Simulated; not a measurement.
# Band structure of 1T-BiSeBr bilayer

1T-BiSeBr bilayer, a = 4.126 Å in the plane. The plot shows bands computed with PBE (a plane-wave cutoff of 420 eV and 12 × 12 × 1 k-points). Zero is the top of the valence band.

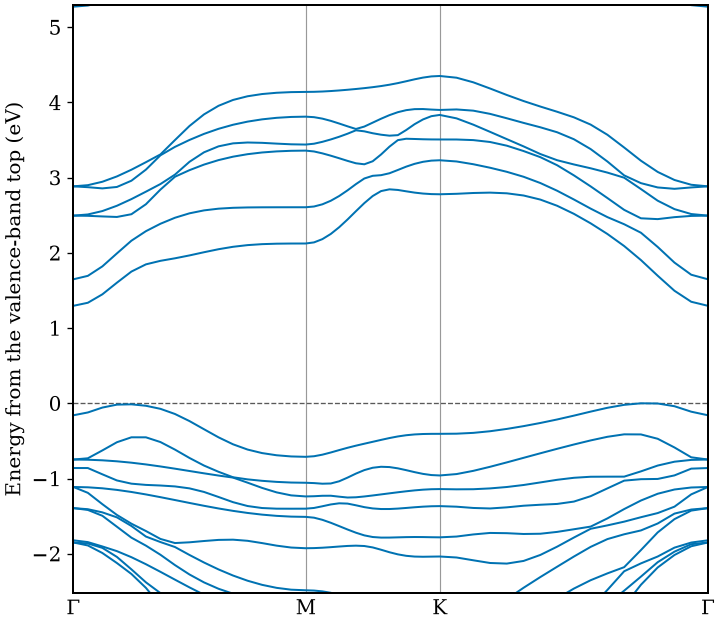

## Exercises

1. Where on the path does the valence band peak?
2. Where does the lowest empty state lie?
3. Is the gap on this path direct, and how large is it?

## Answers

1. Between Γ and K (about 25 % of the way from Γ). Another maximum, between Γ and M (about 25 % of the way from Γ), lies only 14 meV lower.
2. At Γ.
3. Indirect, 1.30 eV; the smallest vertical gap is 1.46 eV.

PBE as a rule gives too small a gap, so the measured one is probably larger. Spin–orbit coupling is left out.

The run (SCF, bands and DOS, PBE-D3(BJ), BiSeBr, 6 atoms, k-mesh 12×12×1, cutoff 420 eV) took 26 s on 4 threads of Intel Xeon Platinum 8488C (Sapphire Rapids), shared host.
